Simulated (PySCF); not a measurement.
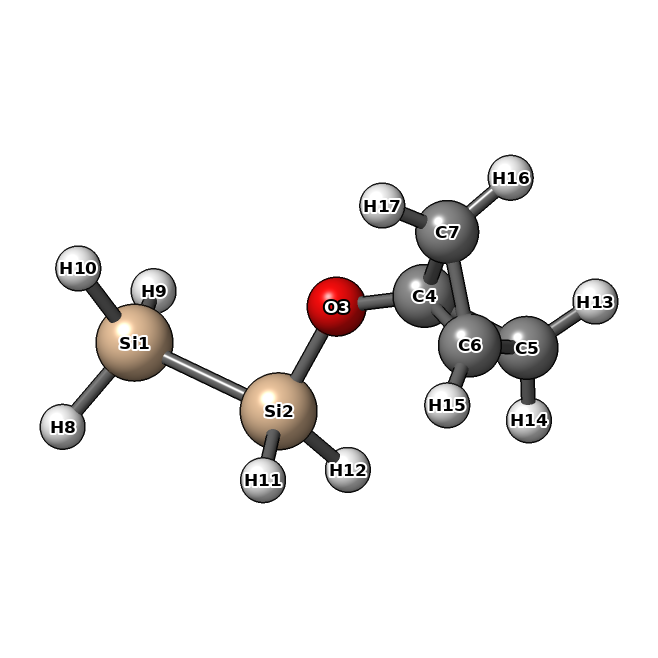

The thickness of each stick grows with its Mayer bond order. The geometry was computed by an optimisation with GFN2-xTB. No frequency run is at hand to confirm it as a minimum. Level of theory: PBE0/pcSseg-1 (PySCF 2.14.0).

**Which bond between heavy atoms has the lowest Mayer bond order?**

C4–C6, 0.82, at 1.490 Å.

List the Mayer bond orders of Si1–Si2, Si2–O3, O3–C4, C4–C5, C4–C6, C4–C7, C5–C6, C6–C7 (bonds between heavy atoms, one of each equivalent set).

```tsv
bond	Mayer order	length (Å)
Si1–Si2	0.93	2.292
Si2–O3	0.91	1.634
O3–C4	0.93	1.347
C4–C5	1.01	1.493
C4–C6	0.82	1.490
C4–C7	1.01	1.492
C5–C6	0.94	1.503
C6–C7	0.94	1.504
```

The geometry is semi-empirical. Around Si such bond lengths and angles can be off by a tenth of an ångström or more and by several degrees, and values that hang on the shape move with them.

Run time: the PBE0/pcSseg-1 NMR shielding run behind this (17 atoms in its input) took 33 s on one thread of Arm Neoverse V2, with a peak memory of 0.83 GiB. The host was shared with other jobs, which can slow a run.
